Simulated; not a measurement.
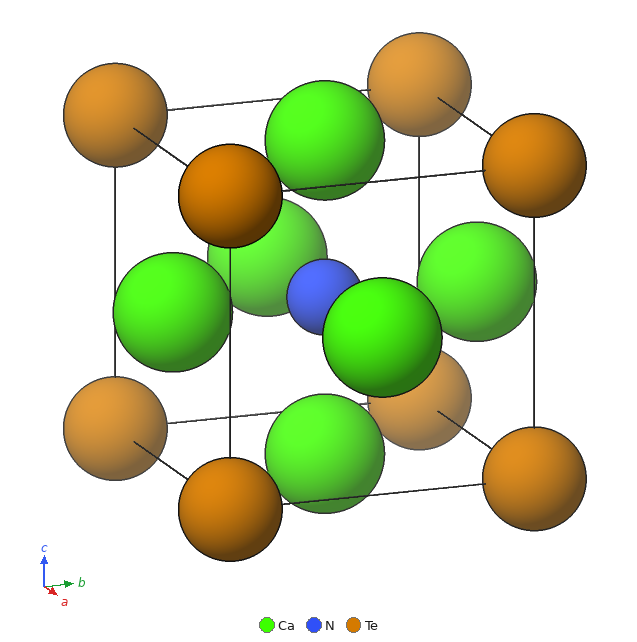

Shown here is a spheres-only view of the crystal, taken slightly off an axis. The frame is the simulation cell; atoms at its boundary are shown with their periodic copies.

Level of theory and settings: DFT, PAW plane waves, r2SCAN, spin-orbit, an energy cutoff of 500 eV, k-grid 6×6×6, Fermi-Dirac smearing of 0.1 eV, no moments seeded, so the run stays non-magnetic, spinor wavefunctions.

State the Bader charges by element.

Ca +1.30 e; Te -1.89 e; N -2.02 e.

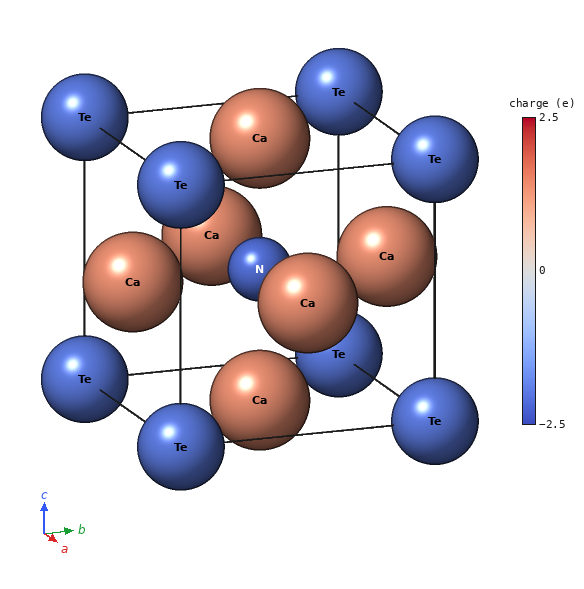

The atoms coloured by those charges.

The model was built from a generated cell, made by putting these elements into a known structure type (the compound may or may not exist in this form). Atoms and cell were optimised with the program, DFT, PAW plane waves, r2SCAN, spin-orbit.

At this level of theory the cell isn't at rest (compressed, at 5 GPa), so its distances can differ from those at equilibrium, the more so the softer the solid.

The run behind this (5 atoms in its input) took 3.2 min on 2 threads of Arm Neoverse V2, with a peak memory of 1.2 GiB. Launch command: `dft run input.yaml --threads 2 --pin off --max-ram 3584MiB --backend cpu --events-out ev --progress --plain --runs-dir out`. The host was shared with other jobs. The program was a development build.
